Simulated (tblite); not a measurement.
# Geometry relaxation, with input and output: C5H12O3Si

The run: geometry relaxation of C5H12O3Si, SMILES C=C(O[SiH2]O)OC(C)C. Method and program: GFN2-xTB geometry optimisation, gas phase (tblite 0.8.0).

It belongs to a series of runs on one base structure; here: H on C replaced by OiPr.

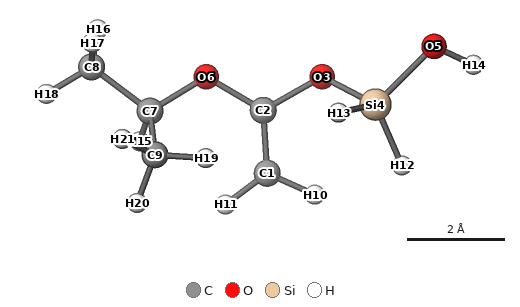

The structure as given in the input (ball-and-stick view, seen on its broad side; atoms are numbered from 1 in the order of the input).

### Input
```
{"job": {"kind": "relax", "xc": "GFN2-xTB", "basis": "xTB"}, "charge": 0, "multiplicity": 1}
C      0.551500    -1.042000    -1.086500
C      0.667700     0.203900    -0.652000
O      1.984700     0.688100    -0.486900
Si     3.005100    -0.271100     0.533500
O      4.391900     0.692100     0.879400
O     -0.397500     1.023000    -0.327700
C     -1.657000     0.446700    -0.154200
C     -2.719600     1.485900     0.197900
C     -1.678300    -0.690400     0.855700
H      1.461100    -1.596100    -1.299000
H     -0.403300    -1.531500    -1.245600
H      3.353800    -1.475700    -0.236600
H      2.233200    -0.572100     1.759600
H      5.141200     0.291900     0.334000
H     -1.975700     0.044700    -1.135900
H     -2.485700     2.382900    -0.426400
H     -2.618200     1.776400     1.262500
H     -3.732200     1.109900    -0.027600
H     -0.642400    -0.969000     1.090100
H     -2.197200    -1.542300     0.348000
H     -2.292200    -0.438300     1.758400
```

The first line tells a small driver script what to run in tblite; the rest is the geometry in Å.

Command:
```bash
OMP_NUM_THREADS=1 python <driver script> task.json out
```

### What the program printed
```
step      E/eV     max force
  0    -838.19682    3.192
  1    -838.59244    1.832
  2    -838.76572    1.160
  3    -838.83500    1.068
  4    -838.90597    0.694
  5    -838.93709    0.386
  6    -838.96072    0.427
  7    -838.98410    0.402
  8    -839.00057    0.499
  9    -839.01449    0.421
 10    -839.03012    0.363
 11    -839.04950    0.462
 12    -839.07038    0.359
 13    -839.08720    0.245
 14    -839.09913    0.244
 15    -839.11166    0.333
 16    -839.12600    0.340
 17    -839.13809    0.250
 18    -839.14823    0.228
 19    -839.15788    0.243
 20    -839.16804    0.322
 21    -839.17892    0.273
 22    -839.18857    0.223
 23    -839.19574    0.237
 24    -839.20122    0.209
 25    -839.20509    0.137
 26    -839.20785    0.113
 27    -839.21026    0.114
 28    -839.21274    0.135
 29    -839.21571    0.139
 30    -839.21878    0.151
 31    -839.22124    0.126
 32    -839.22311    0.112
 33    -839.22510    0.121
 34    -839.22741    0.110
 35    -839.22952    0.106
 36    -839.23090    0.074
 37    -839.23215    0.079
 38    -839.23380    0.111
 39    -839.23680    0.139
 40    -839.24048    0.156
 41    -839.24417    0.141
 42    -839.24735    0.134
 43    -839.25023    0.148
 44    -839.25349    0.145
 45    -839.25775    0.167
 46    -839.26250    0.165
 47    -839.26424    0.412
 48    -839.26875    0.303
 49    -839.27431    0.135
 50    -839.27816    0.103
 51    -839.28570    0.153
 52    -839.28906    0.172
 53    -839.29606    0.166
 54    -839.30004    0.123
 55    -839.30333    0.172
 56    -839.30569    0.126
 57    -839.30834    0.129
 58    -839.31218    0.212
 59    -839.31450    0.122
 60    -839.31676    0.116
 61    -839.31843    0.091
 62    -839.31973    0.099
 63    -839.32106    0.086
 64    -839.32211    0.122
 65    -839.32295    0.071
 66    -839.32345    0.051
 67    -839.32416    0.053
 68    -839.32474    0.058
 69    -839.32533    0.064
 70    -839.32588    0.068
 71    -839.32653    0.080
 72    -839.32739    0.113
 73    -839.32840    0.082
 74    -839.32938    0.090
 75    -839.33022    0.088
 76    -839.33136    0.082
 77    -839.33307    0.128
 78    -839.33506    0.121
 79    -839.33652    0.072
 80    -839.33729    0.054
 81    -839.33780    0.060
 82    -839.33839    0.076
 83    -839.33895    0.046
 84    -839.33924    0.034
 85    -839.33933    0.029
 86    -839.33947    0.030
 87    -839.33961    0.025
 88    -839.33974    0.039
 89    -839.33984    0.021
 90    -839.33992    0.020
 91    -839.33999    0.018
 92    -839.34006    0.027
 93    -839.34012    0.025
 94    -839.34016    0.015
 95    -839.34019    0.011
 96    -839.34021    0.011
 97    -839.34023    0.012
 98    -839.34026    0.013
 99    -839.34030    0.011
100    -839.34032    0.012
101    -839.34034    0.012
102    -839.34038    0.015
103    -839.34042    0.019
104    -839.34047    0.017
105    -839.34051    0.015
106    -839.34054    0.015
107    -839.34056    0.012
108    -839.34060    0.014
109    -839.34063    0.013
110    -839.34067    0.013
111    -839.34071    0.012
112    -839.34075    0.014
113    -839.34080    0.013
114    -839.34084    0.014
115    -839.34090    0.015
116    -839.34096    0.018
117    -839.34106    0.028
118    -839.34120    0.034
119    -839.34137    0.031
120    -839.34153    0.023
121    -839.34164    0.027
122    -839.34172    0.027
123    -839.34183    0.023
124    -839.34197    0.025
125    -839.34214    0.028
126    -839.34227    0.024
127    -839.34236    0.025
128    -839.34244    0.024
129    -839.34257    0.032
130    -839.34276    0.030
131    -839.34304    0.037
132    -839.34331    0.036
133    -839.34359    0.030
134    -839.34388    0.064
135    -839.34434    0.058
136    -839.34475    0.085
137    -839.34560    0.054
138    -839.34632    0.058
139    -839.34650    0.095
140    -839.34635    0.134
141    -839.34772    0.049
142    -839.34833    0.046
143    -839.34893    0.064
144    -839.35002    0.068
145    -839.35082    0.085
146    -839.35150    0.080
147    -839.34664    0.417
148    -839.35382    0.120
149    -839.35513    0.098
150    -839.35502    0.223
151    -839.35761    0.117
152    -839.35885    0.106
153    -839.36215    0.173
154    -839.36609    0.130
155    -839.37286    0.307
156    -839.37402    0.451
157    -839.36649    0.605
158    -839.38135    0.186
159    -839.38399    0.131
160    -839.38752    0.209
161    -839.39031    0.165
162    -839.39571    0.114
163    -839.39895    0.150
164    -839.40270    0.210
165    -839.40654    0.193
166    -839.41000    0.172
167    -839.41547    0.192
168    -839.42097    0.142
169    -839.42678    0.141
170    -839.43015    0.154
171    -839.43120    0.210
172    -839.43542    0.166
173    -839.43734    0.109
174    -839.43929    0.104
175    -839.44095    0.086
176    -839.44265    0.080
177    -839.44405    0.085
178    -839.44531    0.103
179    -839.44699    0.122
180    -839.44906    0.130
181    -839.45094    0.109
182    -839.45238    0.094
183    -839.45403    0.099
184    -839.45605    0.103
185    -839.45825    0.103
186    -839.46035    0.112
187    -839.46196    0.123
188    -839.46304    0.065
189    -839.46392    0.060
190    -839.46437    0.073
191    -839.46528    0.060
192    -839.46638    0.087
193    -839.46749    0.109
194    -839.46884    0.102
195    -839.47064    0.088
196    -839.47263    0.079
197    -839.47441    0.099
198    -839.47625    0.134
199    -839.47390    0.256
200    -839.47989    0.168
201    -839.48191    0.099
202    -839.48797    0.183
203    -839.49142    0.271
204    -839.49611    0.226
205    -839.50107    0.154
206    -839.50357    0.137
207    -839.50524    0.178
208    -839.50610    0.132
209    -839.50786    0.090
210    -839.50912    0.094
211    -839.51084    0.077
212    -839.51230    0.080
213    -839.51393    0.073
214    -839.51520    0.065
215    -839.51624    0.052
216    -839.51715    0.059
217    -839.51792    0.051
218    -839.51847    0.047
219    -839.51889    0.048
220    -839.51928    0.038
221    -839.51964    0.037
222    -839.51993    0.042
223    -839.52022    0.044
224    -839.52048    0.032
225    -839.52067    0.029
226    -839.52084    0.042
227    -839.52104    0.042
228    -839.52130    0.045
229    -839.52160    0.042
230    -839.52189    0.034
231    -839.52215    0.037
232    -839.52242    0.052
233    -839.52269    0.054
234    -839.52295    0.039
235    -839.52316    0.029
236    -839.52334    0.033
237    -839.52354    0.034
238    -839.52377    0.031
239    -839.52400    0.029
240    -839.52422    0.028
241    -839.52438    0.025
242    -839.52450    0.021
243    -839.52458    0.018
244    -839.52466    0.015
245    -839.52472    0.016
246    -839.52478    0.013
247    -839.52481    0.010
248    -839.52483    0.009
```

### Trajectory as extended XYZ (Å, eV, eV/Å), 5 of the 249 frames kept, from step=0 to step=248
```
21
Properties=species:S:1:pos:R:3:forces:R:3 step=0 energy=-838.19682
C     0.5515   -1.0420   -1.0865   -0.1440  -0.7160  -0.3530
C     0.6677    0.2039   -0.6520    0.7050   0.2950   0.0810
O     1.9847    0.6881   -0.4869   -1.0670  -0.9910   1.3390
Si    3.0051   -0.2711    0.5335    0.1860   2.2290  -0.3090
O     4.3919    0.6921    0.8794   -0.4880  -2.5540  -1.8520
O    -0.3975    1.0230   -0.3277    1.9840   0.6230   0.2390
C    -1.6570    0.4467   -0.1542   -1.0830  -0.6380  -0.6310
C    -2.7196    1.4859    0.1979    0.6540   1.1570  -0.0760
C    -1.6783   -0.6904    0.8557   -0.8280  -0.9260   0.1780
H     1.4611   -1.5961   -1.2990   -0.6590   0.1460  -0.0730
H    -0.4033   -1.5315   -1.2456    0.4660   0.1720  -0.0850
H     3.3538   -1.4757   -0.2366    0.2130   0.2090   0.2440
H     2.2332   -0.5721    1.7596    0.4210   0.1520  -0.3180
H     5.1412    0.2919    0.3340   -1.2450   1.1560   1.2330
H    -1.9757    0.0447   -1.1359    0.1690  -0.0240  -0.0590
H    -2.4857    2.3829   -0.4264   -0.5020  -0.5600   0.5110
H    -2.6182    1.7764    1.2625   -0.2420  -0.1200  -0.6470
H    -3.7322    1.1099   -0.0276    0.6580   0.2230   0.2200
H    -0.6424   -0.9690    1.0901   -0.6140  -0.0420   0.2890
H    -2.1972   -1.5423    0.3480    0.5410   0.3810   0.7510
H    -2.2922   -0.4383    1.7584    0.8750  -0.1730  -0.6800
21
Properties=species:S:1:pos:R:3:forces:R:3 step=62 energy=-839.31973
C     0.5064   -1.1644   -1.3631   -0.0160   0.0160   0.0340
C     0.6692   -0.1162   -0.5643    0.0010   0.0130  -0.0090
O     1.8747    0.4159   -0.3049    0.0060   0.0430  -0.0520
Si    3.1223   -0.1787    0.5350    0.0090  -0.0620   0.0170
O     4.1779    1.0364    0.3878    0.0160   0.0020  -0.0050
O    -0.2764    0.5994    0.0881   -0.0200   0.0170  -0.0080
C    -1.6540    0.2898   -0.0884    0.0140  -0.0510   0.0250
C    -2.4278    1.5779    0.1753    0.0290  -0.0060  -0.0070
C    -2.0805   -0.8186    0.8756   -0.0420  -0.0600  -0.0030
H     1.3684   -1.5972   -1.8312   -0.0270  -0.0300   0.0230
H    -0.4504   -1.5970   -1.5776    0.0330   0.0070  -0.0330
H     3.6122   -1.4110   -0.0880    0.0390   0.0460   0.0400
H     2.7391   -0.4092    1.9253    0.0250  -0.0070   0.0260
H     5.0196    1.0202    0.8325   -0.0740  -0.0270  -0.0380
H    -1.8193   -0.0381   -1.1251   -0.0120   0.0420   0.0500
H    -2.2603    2.2864   -0.6299   -0.0190   0.0390  -0.0100
H    -2.0800    2.0239    1.1021    0.0190  -0.0130   0.0380
H    -3.4893    1.3683    0.2619   -0.0250  -0.0030  -0.0600
H    -1.3782   -1.6497    0.8299   -0.0300   0.0510   0.0120
H    -3.0689   -1.1827    0.6039    0.0130   0.0150   0.0290
H    -2.1136   -0.4384    1.8956    0.0600  -0.0330  -0.0710
21
Properties=species:S:1:pos:R:3:forces:R:3 step=124 energy=-839.34197
C     0.4866   -1.2274   -1.3506   -0.0040  -0.0020   0.0020
C     0.6646   -0.1617   -0.5799    0.0090   0.0100   0.0180
O     1.8789    0.3648   -0.3566    0.0180  -0.0110   0.0080
Si    3.1059   -0.1325    0.5726    0.0010   0.0130   0.0010
O     4.1296    1.0969    0.3385    0.0010  -0.0170  -0.0030
O    -0.2654    0.5744    0.0721   -0.0090   0.0090  -0.0090
C    -1.6497    0.2935   -0.0983   -0.0090  -0.0220   0.0060
C    -2.3940    1.5874    0.2166    0.0050  -0.0130  -0.0070
C    -2.0868   -0.8401    0.8289    0.0020  -0.0180   0.0150
H     1.3439   -1.6884   -1.7994   -0.0010  -0.0070  -0.0130
H    -0.4729   -1.6504   -1.5675   -0.0190   0.0050  -0.0030
H     3.6591   -1.3936    0.0786    0.0040   0.0000  -0.0050
H     2.7038   -0.2598    1.9712    0.0000   0.0170   0.0010
H     5.0088    1.0763    0.6999   -0.0090   0.0010   0.0050
H    -1.8355    0.0141   -1.1448    0.0060   0.0000  -0.0010
H    -2.0440    2.3798   -0.4388   -0.0110   0.0180   0.0010
H    -2.2041    1.8802    1.2454    0.0010   0.0000   0.0010
H    -3.4620    1.4495    0.0732    0.0070  -0.0020   0.0030
H    -1.5170   -1.7433    0.6247   -0.0020   0.0090  -0.0040
H    -3.1440   -1.0512    0.6917    0.0110   0.0130  -0.0100
H    -1.9147   -0.5516    1.8631   -0.0030   0.0000  -0.0070
21
Properties=species:S:1:pos:R:3:forces:R:3 step=186 energy=-839.46035
C     0.2978   -1.4865   -1.6731   -0.0040   0.0500   0.0170
C     0.7284   -0.6664   -0.7214   -0.0040   0.0410   0.0170
O     2.0305   -0.4450   -0.5281    0.0410   0.0060   0.0020
Si    2.7131    0.3787    0.7016    0.0010   0.0340   0.0320
O     4.1414    0.7542    0.0264   -0.0710  -0.0380   0.0120
O    -0.0172    0.0542    0.1557   -0.0410  -0.0110   0.0250
C    -1.4195    0.2139   -0.0330   -0.0240   0.0330  -0.0140
C    -1.7880    1.5146    0.6769   -0.0320  -0.0130  -0.0090
C    -2.2045   -0.9651    0.5420    0.0300  -0.0110  -0.0130
H     1.0108   -1.9789   -2.2990    0.0860  -0.0370  -0.0620
H    -0.7382   -1.6807   -1.8570   -0.0410   0.0150  -0.0040
H     2.8933   -0.5285    1.8361   -0.0410   0.0140  -0.0260
H     1.9946    1.5905    1.0823    0.0340  -0.0050  -0.0220
H     4.7879    1.2274    0.5393    0.0140  -0.0340  -0.0270
H    -1.6295    0.3058   -1.1095    0.0350  -0.0150   0.0330
H    -1.3137    2.3632    0.1902    0.0150  -0.0330   0.0220
H    -1.4470    1.4664    1.7081   -0.0070   0.0170  -0.0190
H    -2.8649    1.6540    0.6630   -0.0120   0.0130  -0.0100
H    -1.8657   -1.8944    0.0914   -0.0140  -0.0190   0.0720
H    -3.2645   -0.8406    0.3294    0.0520   0.0060   0.0490
H    -2.0540   -1.0200    1.6191   -0.0190  -0.0120  -0.0770
21
Properties=species:S:1:pos:R:3:forces:R:3 step=248 energy=-839.52483
C     0.2870   -1.3125   -1.8264   -0.0010  -0.0080   0.0010
C     0.7229   -0.5446   -0.8344    0.0020   0.0010  -0.0010
O     2.0241   -0.4180   -0.5756    0.0030   0.0060   0.0000
Si    2.6205    0.4899    0.6415   -0.0080  -0.0010   0.0030
O     4.1947    0.2153    0.3726    0.0010  -0.0010   0.0040
O    -0.0072    0.2097    0.0298   -0.0010   0.0010   0.0010
C    -1.4295    0.2001   -0.0238   -0.0030   0.0000   0.0020
C    -1.8954    1.4747    0.6722   -0.0020   0.0010   0.0000
C    -1.9900   -1.0439    0.6632   -0.0010  -0.0040  -0.0010
H     1.0040   -1.8313   -2.4311   -0.0020  -0.0020   0.0000
H    -0.7498   -1.4406   -2.0633    0.0020   0.0010   0.0010
H     2.2059   -0.0254    1.9439    0.0020   0.0050  -0.0050
H     2.2903    1.9025    0.4793    0.0070  -0.0040   0.0000
H     4.8522    0.6035    0.9389   -0.0060   0.0010  -0.0020
H    -1.7474    0.2234   -1.0755   -0.0030   0.0010   0.0030
H    -1.4806    2.3454    0.1721    0.0000   0.0000   0.0010
H    -1.5555    1.4742    1.7042    0.0020  -0.0010  -0.0010
H    -2.9799    1.5338    0.6510    0.0050   0.0040   0.0030
H    -1.6089   -1.9446    0.1892    0.0020  -0.0010  -0.0010
H    -3.0749   -1.0443    0.6039    0.0010  -0.0020  -0.0030
H    -1.6914   -1.0505    1.7087    0.0000   0.0010  -0.0040
```

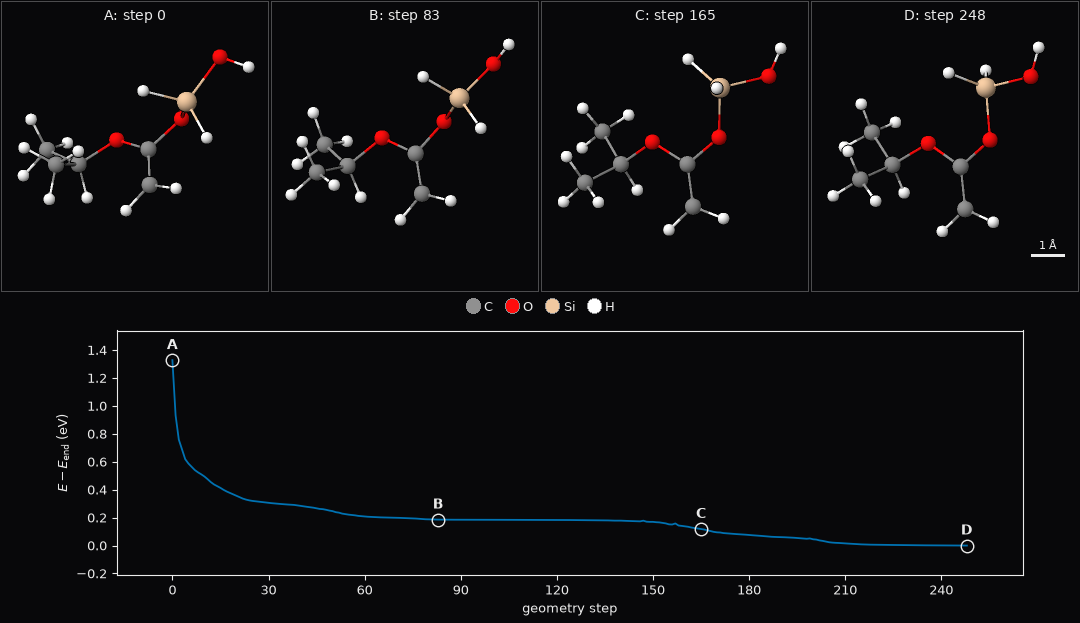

Frames of the relaxation (ball-and-stick view, seen at a tilt) above the curves, on which the letters mark them (steps are counted from 0).

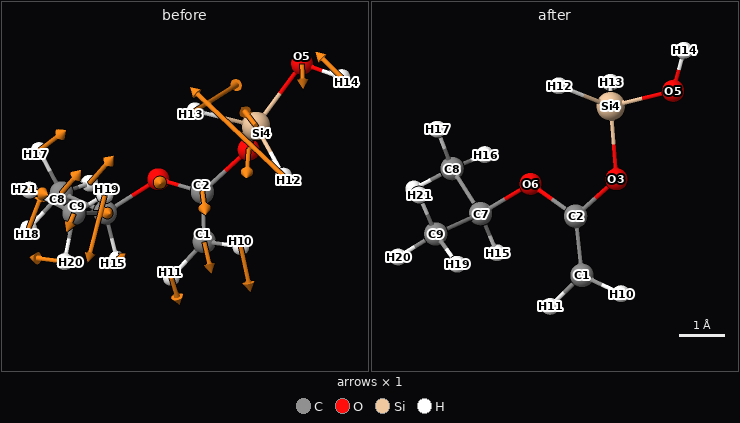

Before (left) and after (right) the relaxation, at one scale (ball-and-stick view, seen at a tilt). The orange arrows give the displacements, at true length. The energy falls by 1.328 eV in 248 geometry steps. Largest force component: 2.6 eV/Å at the start, 0.008 eV/Å at the end. The largest move after the best rigid fit is that of H12, 3.00 Å. Largest moves by element: H 3.00 Å, O 1.12 Å, Si 0.94 Å, C 0.86 Å. Among the contacts that change: Si4–O5 1.724 → 1.620 Å, O3–Si4 1.733 → 1.631 Å, C2–O3 1.413 → 1.333 Å, O5–H14 1.009 → 0.951 Å. Among the angles that change: Si4–O5–H14 105.5° → 120.3°, O3–C2–O6 119.2° → 110.4°, O3–Si4–O5 106.4° → 97.9°. (Atoms are counted from 1 in the order of the input.)

### Summary

- outcome: converged
- total energy: −839.5248 eV
- hardware: 1 CPU thread, shared host
- wall time: 6.3 s
- peak memory: 0.18 GiB

Hardware: one thread of Intel Xeon at 2.5 GHz. The machine was shared with other jobs.
